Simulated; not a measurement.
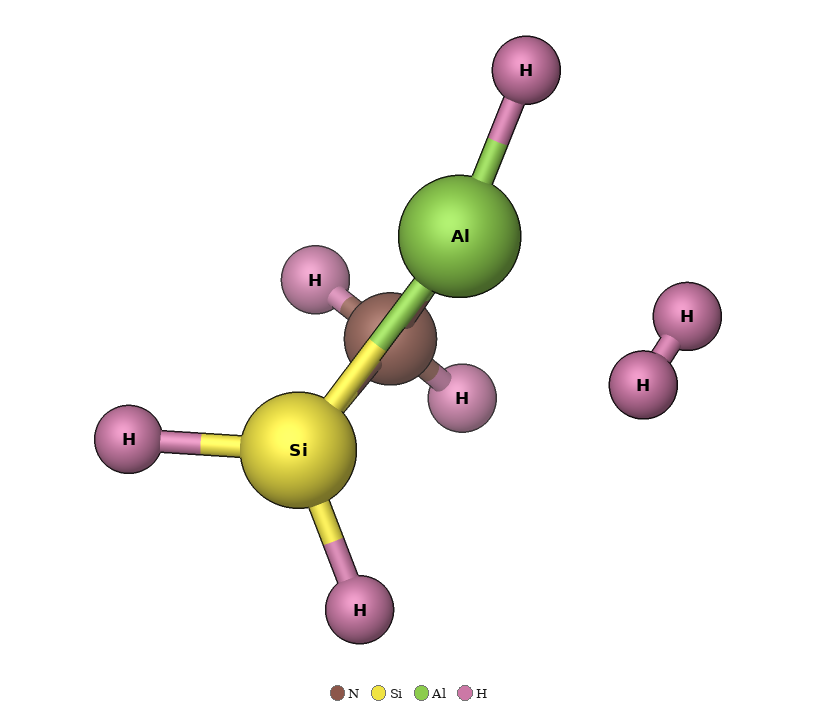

Charge +1, singlet. Computed geometry: PBE0-D4/def2-TZVP optimisation. No frequency run is at hand to confirm it as a minimum. Method: RKS r2SCAN-D4/def2-TZVPP.

> What is the dispersion correction?

−3.5 kJ/mol.

The r2SCAN-D4/def2-TZVPP run behind this (10 atoms in its input) took 4.9 s (wall time) on 2 threads of Arm Neoverse V2. The host was shared, so the time is rough. The program was a development build.
